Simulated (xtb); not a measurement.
**C5H3MoNO5: geometry relaxation (part 1 of 5)**

C5H3MoNO5 (Mo(NH3)(CO)5), SMILES [NH3]->[Mo](<-[C-]#[O+])(<-[C-]#[O+])(<-[C-]#[O+])(<-[C-]#[O+])<-[C-]#[O+], computed with GFN2-xTB (xtb 6.7.1 later snapshot).

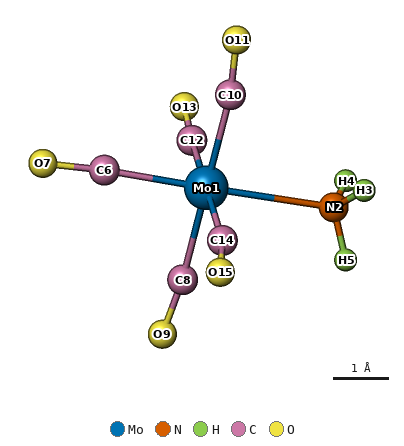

*The structure as given in the input (ball-and-stick view, seen at an oblique angle; atoms are numbered from 1 in the order of the input). Sticks mark near contacts.*

Bond lengths as drawn: C–Mo 1.91 to 2.00 Å, C–O 1.10 to 1.19 Å, H–N 0.89 to 1.03 Å and Mo–N 2.43 Å.

Input file (mol.xyz)
```
15

Mo    -0.04239    -0.03862    -0.36860
N      0.01080     0.03948     2.06315
H     -0.74336    -0.59535     2.36667
H     -0.14360     0.86215     2.36838
H      0.86914    -0.29229     2.45036
C     -0.05982     0.02868    -2.29059
O     -0.01515     0.02167    -3.44272
C      1.91122     0.01218    -0.33386
O      3.06901     0.00884    -0.43525
C     -1.96134     0.02314    -0.36948
O     -3.04882     0.09412    -0.50857
C      0.05601     1.95599    -0.33244
O     -0.00170     3.14130    -0.32018
C      0.00200    -1.95079    -0.32631
O      0.09251    -3.05024    -0.50109
```

File xtb.inp
```
$opt
   hessian=lindh-d2
$end
```

Hardware: 1 thread of Arm Neoverse V2, 24 GiB of memory available, shared host.

Run as:
```bash
xtb mol.xyz --gfn 2 --input xtb.inp -o normal | tee xtb.out
```

What the program printed
```
* xtb version 6.7.1
   ID    Z sym.   atoms
    1   42 Mo     1
    2    7 N      2
    3    1 H      3-5
    4    6 C      6, 8, 10, 12, 14
    5    8 O      7, 9, 11, 13, 15

           -------------------------------------------------
          |                Calculation Setup                |
           -------------------------------------------------

          program call               : xtb mol.xyz --gfn 2 --input xtb.inp -o normal
          coordinate file            : mol.xyz
          omp threads                :                     1

           -------------------------------------------------
          |                 G F N 2 - x T B                 |
           -------------------------------------------------

      * Hamiltonian:
        H0-scaling (s, p, d)           1.850000    2.230000    2.230000
        zeta-weighting                 0.500000
      * Dispersion:
        s8                             2.700000
        a1                             0.520000
        a2                             5.000000
        s9                             5.000000
      * Repulsion:
        kExp                           1.500000    1.000000
        rExp                           1.000000
      * Coulomb:
        alpha                          2.000000
        third order                    shell-resolved
        anisotropic                    true
        a3                             3.000000
        a5                             4.000000
        cn-shift                       1.200000
        cn-exp                         4.000000
        max-rad                        5.000000

          ...................................................
          :                      SETUP                      :
          :.................................................:
          :  # basis functions                  57          :
          :  # atomic orbitals                  56          :
          :  # shells                           28          :
          :  # electrons                        64          :
          :  max. iterations                   250          :
          :  Hamiltonian                  GFN2-xTB          :
          :  restarted?                      false          :
          :  GBSA solvation                  false          :
          :  PC potential                    false          :
          :  electronic temp.          300.0000000     K    :
          :  accuracy                    1.0000000          :
          :  -> integral cutoff          0.2500000E+02      :
          :  -> integral neglect         0.1000000E-07      :
          :  -> SCF convergence          0.1000000E-05 Eh   :
          :  -> wf. convergence          0.1000000E-03 e    :
          :  Broyden damping             0.4000000          :
          :  net charge                          0          :
          :  unpaired electrons                  0          :
          ...................................................

 iter      E             dE          RMSdq      gap      omega  full diag
   1    -36.5372329 -0.365372E+02  0.144E+01    4.31       0.0  T
   2    -36.5119028  0.253301E-01  0.131E+01    1.13       1.0  T
   3    -37.9311876 -0.141928E+01  0.519E+00    2.24       1.0  T
   4    -38.0248050 -0.936174E-01  0.346E+00    2.49       1.0  T
   5    -38.0474211 -0.226161E-01  0.233E+00    2.53       1.0  T
   6    -38.0510192 -0.359810E-02  0.116E+00    2.44       1.0  T
   7    -38.0633562 -0.123370E-01  0.394E-01    2.42       1.0  T
   8    -38.0637566 -0.400374E-03  0.330E-01    2.41       1.0  T
   9    -38.0638796 -0.122971E-03  0.213E-01    2.43       1.0  T
  10    -38.0640980 -0.218427E-03  0.938E-02    2.43       1.0  T
  11    -38.0641219 -0.239369E-04  0.510E-02    2.43       1.0  T
  12    -38.0641310 -0.905480E-05  0.165E-02    2.43       1.6  T
  13    -38.0641322 -0.126032E-05  0.612E-03    2.43       4.2  T
  14    -38.0641323 -0.496856E-07  0.326E-03    2.43       7.9  T
  15    -38.0641323 -0.517882E-07  0.132E-03    2.43      19.6  T
  16    -38.0641324 -0.812209E-08  0.454E-04    2.43      56.8  T
  17    -38.0641324 -0.734907E-09  0.279E-04    2.43      92.5  T

   *** convergence criteria satisfied after 17 iterations ***

         #    Occupation            Energy/Eh            Energy/eV
      -------------------------------------------------------------
         1        2.0000           -0.7834752             -21.3194
       ...           ...                  ...                  ...
        26        2.0000           -0.4818691             -13.1123
        27        2.0000           -0.4770108             -12.9801
        28        2.0000           -0.4754901             -12.9387
        29        2.0000           -0.4707279             -12.8092
        30        2.0000           -0.3844079             -10.4603
        31        2.0000           -0.3809889             -10.3672
        32        2.0000           -0.3798000             -10.3349 (HOMO)
        33                         -0.2905571              -7.9065 (LUMO)
        34                         -0.2745449              -7.4707
        35                         -0.2668361              -7.2610
        36                         -0.2650770              -7.2131
        37                         -0.2470771              -6.7233
       ...                                ...                  ...
        56                          1.0540291              28.6816
      -------------------------------------------------------------
                  HL-Gap            0.0892429 Eh            2.4284 eV
             Fermi-level           -0.3351786 Eh           -9.1207 eV

 SCC (total)                   0 d,  0 h,  0 min,  0.013 sec
 SCC setup                      ...        0 min,  0.000 sec (  0.573%)
 Dispersion                     ...        0 min,  0.000 sec (  0.517%)
 classical contributions        ...        0 min,  0.000 sec (  0.073%)
 integral evaluation            ...        0 min,  0.002 sec ( 11.280%)
 iterations                     ...        0 min,  0.009 sec ( 63.942%)
 molecular gradient             ...        0 min,  0.003 sec ( 22.981%)
 printout                       ...        0 min,  0.000 sec (  0.545%)

         :::::::::::::::::::::::::::::::::::::::::::::::::::::
         ::                     SUMMARY                     ::
         :::::::::::::::::::::::::::::::::::::::::::::::::::::
         :: total energy             -37.563768994037 Eh    ::
         :: gradient norm              0.306998823215 Eh/a0 ::
         :: HOMO-LUMO gap              2.428423570241 eV    ::
         ::.................................................::
         :: SCC energy               -38.064007606061 Eh    ::
         :: -> isotropic ES            0.033024752612 Eh    ::
         :: -> anisotropic ES          0.006086112729 Eh    ::
         :: -> anisotropic XC          0.009104180651 Eh    ::
         :: -> dispersion             -0.016563182417 Eh    ::
         :: repulsion energy           0.500238612025 Eh    ::
         :: add. restraining           0.000000000000 Eh    ::
         :: total charge               0.000000000000 e     ::
         :::::::::::::::::::::::::::::::::::::::::::::::::::::

      -----------------------------------------------------------
     |                   =====================                   |
     |                        A N C O P T                        |
     |                   =====================                   |
     |               Approximate Normal Coordinate               |
     |                Rational Function Optimizer                |
      -----------------------------------------------------------

          ...................................................
          :                      SETUP                      :
          :.................................................:
          :   optimization level            normal          :
          :   max. optcycles                   200          :
          :   ANC micro-cycles                  20          :
          :   degrees of freedom                39          :
          :.................................................:
          :   RF solver                   davidson          :
          :   write xtbopt.log                true          :
          :   linear?                        false          :
          :   energy convergence         0.5000000E-05 Eh   :
          :   grad. convergence          0.1000000E-02 Eh/α :
          :   maximum RF displ.          1.0000000          :
          :   Hlow (freq-cutoff)         0.1000000E-01      :
          :   Hmax (freq-cutoff)         5.0000000          :
          :   S6 in model hess.         20.0000000          :
          ...................................................

generating ANC from exact Hessian ...
Using Lindh-Hessian
 Shifting diagonal of input Hessian by    9.8327819143932942E-003
 Lowest  eigenvalues of input Hessian
    0.000000    0.000000    0.000000    0.000000    0.000000    0.000000
    0.010000    0.010185    0.010192    0.010412    0.010691    0.010843
    0.010917    0.011415    0.012280    0.013889    0.014642    0.015444
 Highest eigenvalues
    1.754619    2.085501    2.224396    2.289404    2.472189    2.564894

........................................................................
.............................. CYCLE    1 ..............................
........................................................................

 iter      E             dE          RMSdq      gap      omega  full diag
   1    -38.0641324 -0.380641E+02  0.890E-05    2.43       0.0  T
   2    -38.0641324  0.468248E-11  0.572E-05    2.43     451.8  T
   3    -38.0641324 -0.580158E-10  0.354E-05    2.43     728.9  T
     SCC iter.                  ...        0 min,  0.002 sec
     gradient                   ...        0 min,  0.003 sec
 * total energy  :   -37.5637690 Eh     change       -0.5912568E-09 Eh
   gradient norm :     0.3069946 Eh/α   predicted     0.0000000E+00 (-100.00%)
   displ. norm   :     0.3020353 α      lambda       -0.6595165E-01
   maximum displ.:     0.1182308 α      in ANC's #30, #34, #18, ...

........................................................................
.............................. CYCLE    2 ..............................
........................................................................

 iter      E             dE          RMSdq      gap      omega  full diag
   1    -38.0456954 -0.380457E+02  0.829E-01    2.51       0.0  T
   2    -38.0469730 -0.127762E-02  0.595E-01    2.56       1.0  T
   3    -38.0488627 -0.188968E-02  0.277E-01    2.57       1.0  T
   4    -38.0488907 -0.280085E-04  0.200E-01    2.56       1.0  T
   5    -38.0492563 -0.365640E-03  0.828E-02    2.57       1.0  T
   6    -38.0492880 -0.316725E-04  0.275E-02    2.57       1.0  T
   7    -38.0492882 -0.214386E-06  0.152E-02    2.57       1.7  T
   8    -38.0492883 -0.912790E-07  0.106E-02    2.57       2.4  T
   9    -38.0492886 -0.280527E-06  0.544E-03    2.57       4.7  T
  10    -38.0492887 -0.108181E-06  0.363E-03    2.57       7.1  T
  11    -38.0492887 -0.371532E-07  0.241E-03    2.57      10.7  T
  12    -38.0492887 -0.180805E-07  0.821E-04    2.57      31.4  T
  13    -38.0492888 -0.140325E-08  0.392E-04    2.57      65.8  T
     SCC iter.                  ...        0 min,  0.006 sec
     gradient                   ...        0 min,  0.003 sec
 * total energy  :   -37.5948287 Eh     change       -0.3105970E-01 Eh
   gradient norm :     0.0398875 Eh/α   predicted    -0.3598405E-01 (  15.85%)
   displ. norm   :     0.5516236 α      lambda       -0.1205533E-01
   maximum displ.:     0.3374828 α      in ANC's #18, #12, #6, ...

........................................................................
.............................. CYCLE    3 ..............................
........................................................................

 iter      E             dE          RMSdq      gap      omega  full diag
   1    -38.0179724 -0.380180E+02  0.103E+00    2.36       0.0  T
   2    -38.0182314 -0.258985E-03  0.670E-01    2.38       1.0  T
   3    -38.0188001 -0.568693E-03  0.413E-01    2.35       1.0  T
   4    -38.0187046  0.954517E-04  0.265E-01    2.36       1.0  T
   5    -38.0193183 -0.613680E-03  0.691E-02    2.36       1.0  T
   6    -38.0193238 -0.552932E-05  0.268E-02    2.35       1.0  T
   7    -38.0193252 -0.141220E-05  0.177E-02    2.35       1.5  T
   8    -38.0193253 -0.110248E-06  0.496E-03    2.35       5.2  T
   9    -38.0193255 -0.182235E-06  0.665E-03    2.35       3.9  T
  10    -38.0193257 -0.174126E-06  0.255E-03    2.35      10.1  T
  11    -38.0193257 -0.723707E-08  0.129E-03    2.35      20.0  T
  12    -38.0193257 -0.938844E-08  0.515E-04    2.35      50.1  T
  13    -38.0193257 -0.167461E-08  0.153E-04    2.35     169.0  T
     SCC iter.                  ...        0 min,  0.006 sec
     gradient                   ...        0 min,  0.003 sec
 * total energy  :   -37.5888169 Eh     change        0.6011827E-02 Eh
   gradient norm :     0.0872450 Eh/α   predicted    -0.7861831E-02 (-230.77%)
   displ. norm   :     0.3266596 α      lambda       -0.1632398E-01
   maximum displ.:     0.2047354 α      in ANC's #18, #6, #12, ...

........................................................................
.............................. CYCLE    4 ..............................
........................................................................
```

The xtb run behind this (15 atoms in its input) needed 0.2 s on one thread of Arm Neoverse V2. The machine was shared, so the time is rough.
